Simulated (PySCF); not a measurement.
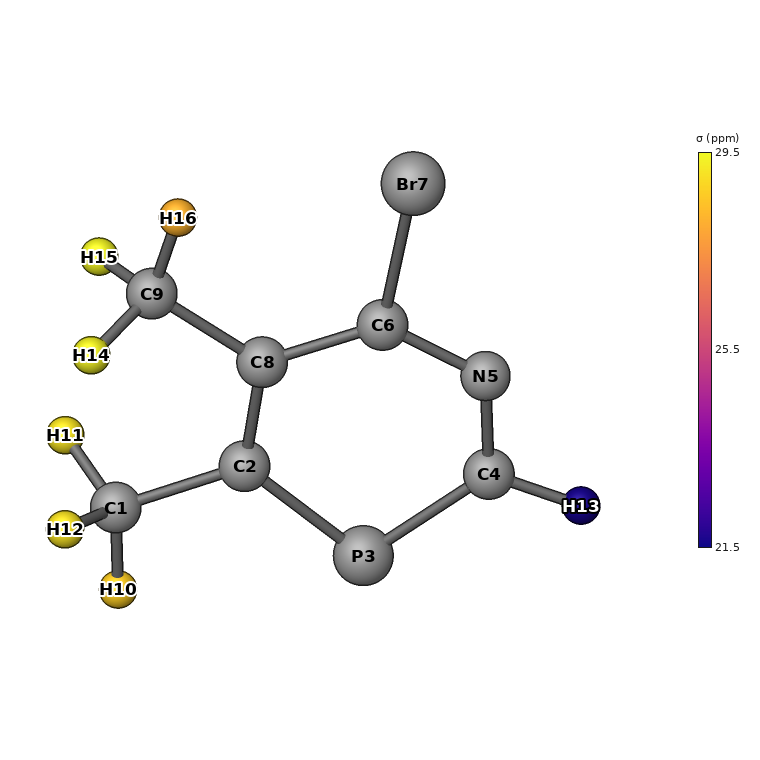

Atoms are coloured by their isotropic NMR shieldings (H only, the others grey). Computed geometry: GFN2-xTB optimisation. No frequency run is at hand to confirm it as a minimum. Properties computed with GIAO PBE0/pcSseg-1 NMR shielding, non-relativistic, gas phase (PySCF 2.14.0).

Give the isotropic NMR shieldings of the H atoms atom by atom.

```csv
atom,σ (ppm)
H10,28.68
H11,29.11
H12,29.08
H13,21.63
H14,29.35
H15,29.38
H16,28.15
```

The geometry is semi-empirical. Around Br, P such bond lengths and angles can be off by a tenth of an ångström or more and by several degrees, and values that hang on the shape move with them.

The PBE0/pcSseg-1 NMR shielding run behind this (16 atoms in its input) took 53 s of wall time on one thread of Arm Neoverse V1, with a peak memory of 1.1 GiB. The host was shared, so the time is rough.
